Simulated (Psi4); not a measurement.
# C2H5N (aziridine): M06-2X/def2-SVPD

Aim: the vertical ionisation energy of C2H5N (aziridine) at M06-2X/def2-SVPD, from 2 runs. 

The calculation is run with Psi4 1.11.

1 further run of the same task is left out (set aside as unsound or not needed). Runs told in other sessions of the task aren't counted.

### Step 1. The system as given

C2H5N: 8 atoms, total charge 0, spin state singlet. As SMILES, `C1CN1`. The shape is that of a PBE0-D4/def2-TZVP optimisation.

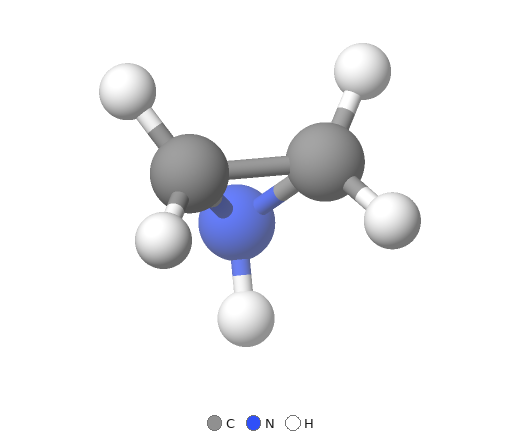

The structure, seen from a chosen angle (carbon grey, nitrogen blue, hydrogen white).

### Step 2. Energy and gradient at M06-2X/def2-SVPD

c2h5n.xyz reads:

```xyz
8
C2H5N
C     -0.441950     0.372860    -0.526630
C      0.701820     0.041300     0.342680
N     -0.646410    -0.379240     0.705850
H     -0.523890    -0.146250    -1.476300
H     -0.850360     1.377350    -0.521460
H      1.130680     0.803020     0.984310
H      1.406100    -0.705720    -0.009460
H     -0.775990    -1.363310     0.501020
```

c2h5n.py reads:

```python
import psi4

psi4.set_memory('2200 MB')
psi4.set_num_threads(1)
psi4.set_output_file('output.dat', False)

with open('c2h5n.xyz') as f:
    atoms = ''.join(f.readlines()[2:])
geom = psi4.geometry('0 1\n' + atoms + 'symmetry c1\nno_reorient\nno_com')

psi4.set_options({
    'basis': 'def2-SVPD',
    'puream': True,
    'e_convergence': 1e-09,
    'd_convergence': 1e-08,
    'scf_type': 'pk',
    'dft_radial_points': 99,
    'dft_spherical_points': 590,
})

e_tot = psi4.gradient('m06-2x', molecule=geom)
print('gradient / Eh bohr^-1')
print(e_tot.np.round(6))
for k, v in sorted(psi4.core.scalar_variables().items()):
    print(f'{k:45s} {v:18.10f}')
```

Launch:

```sh
$ python c2h5n.py
```

output.dat:

```text
[...]
  Running in c1 symmetry.
[...]
  Nuclear repulsion =   76.577779518895539
[...]
  Multiplicity = 1
[...]
  Nalpha       = 12
  Nbeta        = 12
[...]
    Number of basis functions: 100
[...]
   @RKS iter   1:  -133.62488798355193   -9.81748e-02   5.16526e-03 ADIIS/DIIS
[...]
   @RKS iter  10:  -133.76533052786843   -1.12834e-11   5.66019e-09 DIIS
[...]
    Orbital Energies [Eh]
    ---------------------
    Doubly Occupied:
       1A    -14.757911     2A    -10.579320     3A    -10.578899
       4A     -1.059545     5A     -0.739371     6A     -0.695063
       7A     -0.598554     8A     -0.543151     9A     -0.437850
      10A     -0.412099    11A     -0.398465    12A     -0.317826
[...]
  @RKS Final Energy:  -133.76533052786843
   => Energetics <=
    Nuclear Repulsion Energy =             76.5777795188955395
    One-Electron Energy =                -330.7118764001434101
    Two-Electron Energy =                 129.7977024717974359
    DFT Exchange-Correlation Energy =      -9.4289361184179974
    Empirical Dispersion Energy =           0.0000000000000000
    VV10 Nonlocal Energy =                  0.0000000000000000
    Total Energy =                       -133.7653305278684286
[...]
 Multipole Moments:
 ------------------------------------------------------------------------------------
     Multipole            Electronic (a.u.)      Nuclear  (a.u.)        Total (a.u.)
 ------------------------------------------------------------------------------------
 L = 1.  Multiply by 2.5417464519 to convert [e a0] to [Debye]
 Dipole X            :          5.2060655           -4.8738115            0.3322539
 Dipole Y            :          0.1424204           -0.3866947           -0.2442742
 Dipole Z            :         -6.7954426            6.2651224           -0.5303202
 Magnitude           :                                                    0.6717902
[...]
  -Total Gradient:
     Atom            X                  Y                   Z
    ------   -----------------  -----------------  -----------------
       1        0.001867359964    -0.000118283312    -0.002203687414
       2        0.001597768329    -0.000034020318    -0.002411872368
       3       -0.003440622360    -0.000995067330     0.004149428816
       4        0.000407005816     0.002575604078     0.003070365782
       5        0.001310338952    -0.003625569729    -0.000383957354
       6       -0.001183793527    -0.002905852252    -0.002269852098
       7       -0.001997272523     0.003273728781     0.001242791066
       8        0.001436691001     0.001823265658    -0.001192244710
[...]
```

The script printed:

```text
gradient / Eh bohr^-1
[[ 1.867e-03 -1.180e-04 -2.204e-03]
 [ 1.598e-03 -3.400e-05 -2.412e-03]
 [-3.441e-03 -9.950e-04  4.149e-03]
 [ 4.070e-04  2.576e-03  3.070e-03]
 [ 1.310e-03 -3.626e-03 -3.840e-04]
 [-1.184e-03 -2.906e-03 -2.270e-03]
 [-1.997e-03  3.274e-03  1.243e-03]
 [ 1.437e-03  1.823e-03 -1.192e-03]]
CURRENT ENERGY                                   -133.7653305279
CURRENT REFERENCE ENERGY                         -133.7653305279
DD SOLVATION ENERGY                                 0.0000000000
DFT FUNCTIONAL TOTAL ENERGY                      -133.7653305279
DFT TOTAL ENERGY                                 -133.7653305279
DFT VV10 ENERGY                                     0.0000000000
DFT XC ENERGY                                      -9.4289361184
GRID ELECTRONS ALPHA                               11.9999990546
GRID ELECTRONS BETA                                11.9999990546
GRID ELECTRONS TOTAL                               23.9999981091
NUCLEAR REPULSION ENERGY                           76.5777795189
ONE-ELECTRON ENERGY                              -330.7118764001
PCM POLARIZATION ENERGY                             0.0000000000
PE ENERGY                                           0.0000000000
SCF ITERATION ENERGY                             -133.7653305279
SCF ITERATIONS                                     10.0000000000
SCF TOTAL ENERGY                                 -133.7653305279
TWO-ELECTRON ENERGY                               129.7977024718
XC GRID RADIAL POINTS                              99.0000000000
XC GRID SPHERICAL POINTS                          590.0000000000
XC GRID TOTAL POINTS                           444815.0000000000
```

Wall time 32 s (1 thread of Intel Xeon 6975P-C (Granite Rapids), shared host); peak memory 1.2 GiB.

### Step 3. The doublet cation, same level

c2h5n.inp reads:

```
memory 2200 MB

molecule {
  1 2
  C     -0.441950     0.372860    -0.526630
  C      0.701820     0.041300     0.342680
  N     -0.646410    -0.379240     0.705850
  H     -0.523890    -0.146250    -1.476300
  H     -0.850360     1.377350    -0.521460
  H      1.130680     0.803020     0.984310
  H      1.406100    -0.705720    -0.009460
  H     -0.775990    -1.363310     0.501020
  symmetry c1
  no_reorient
  no_com
}

set {
  basis def2-SVPD
  reference uks
  puream true
  e_convergence 1e-09
  d_convergence 1e-08
  scf_type pk
  dft_radial_points 99
  dft_spherical_points 590
  maxiter 100
}

energy_value, wavefunction = gradient('m06-2x', return_wfn=True)
print_variables()
```

Launch:

```sh
$ psi4 c2h5n.inp c2h5n.out -n 1
```

c2h5n.out:

```text
[...]
  Running in c1 symmetry.
[...]
  Nuclear repulsion =   76.577779518895539
[...]
  Multiplicity = 2
[...]
  Nalpha       = 12
  Nbeta        = 11
[...]
    Number of basis functions: 100
[...]
   @UKS iter   1:  -133.34068125131060    1.86032e-01   3.28056e-03 DIIS/ADIIS
[...]
   @UKS iter  13:  -133.40002632315884   -3.76872e-11   8.49455e-09 DIIS
[...]
   @S^2 Observed:                7.539540555E-01
[...]
  @UKS Final Energy:  -133.40002632315884
   => Energetics <=
    Nuclear Repulsion Energy =             76.5777795188955395
    One-Electron Energy =                -323.5991944524793098
    Two-Electron Energy =                 122.8753557784804968
    DFT Exchange-Correlation Energy =      -9.2539671680555582
    Empirical Dispersion Energy =           0.0000000000000000
    VV10 Nonlocal Energy =                  0.0000000000000000
    Total Energy =                       -133.4000263231588406
  UHF NO Occupations:
  HONO-2 :   10  A 1.9995345
  HONO-1 :   11  A 1.9988881
[...]
 Multipole Moments:
 ------------------------------------------------------------------------------------
     Multipole            Electronic (a.u.)      Nuclear  (a.u.)        Total (a.u.)
 ------------------------------------------------------------------------------------
 L = 1.  Multiply by 2.5417464519 to convert [e a0] to [Debye]
 Dipole X            :          4.7137720           -4.8738115           -0.1600395
 Dipole Y            :          0.0269048           -0.3866947           -0.3597898
 Dipole Z            :         -6.1917982            6.2651224            0.0733243
 Magnitude           :                                                    0.4005469
[...]
  -Total Gradient:
     Atom            X                  Y                   Z
    ------   -----------------  -----------------  -----------------
       1        0.023387729336    -0.017894111628    -0.003668206609
       2       -0.007647654908    -0.008891379136    -0.027257599950
       3       -0.042648386538     0.013876445012     0.061410022331
       4        0.012367596501     0.007228722683     0.001090295098
       5       -0.004440711652    -0.010185217367    -0.001893195242
       6       -0.000920344069    -0.011209181014     0.000790121682
       7       -0.000997718542     0.011104113391    -0.009066665425
       8        0.020902946579     0.015966618956    -0.021410815467
[...]
```

Wall time 59 s (1 thread of Intel Xeon 6975P-C (Granite Rapids), shared host); peak memory 1.2 GiB.

### Step 4. Summary of results

Level: M06-2X/def2-SVPD.

| quantity | value |
| --- | --- |
| singlet C2H5N: total energy | -133.76533 Eh |
| singlet C2H5N: dipole moment | 1.71 D |
| singlet C2H5N: HOMO energy | -8.65 eV |
| singlet C2H5N: LUMO energy | 1.20 eV |
| singlet C2H5N: HOMO–LUMO gap | 9.85 eV |
| singlet C2H5N: largest force on an atom | 0.282 eV/Å |
| doublet cation: total energy | -133.40003 Eh |
| doublet cation: HOMO energy (highest over α and β) | -17.91 eV |
| doublet cation: LUMO energy (lowest over α and β) | -11.06 eV |
| doublet cation: ⟨S²⟩ | 0.754 |
| doublet cation: largest force on an atom | 3.910 eV/Å |
| vertical ionisation energy (to the doublet cation) | 9.940 eV |

The vertical ionisation energy comes to 9.94 eV (229 kcal/mol). The largest force (singlet C2H5N) is 0.28 eV/Å: the shape isn't a stationary point for this species at this level. −ε(HOMO) before ionisation, 8.65 eV, is 1.29 eV below this ionisation energy.
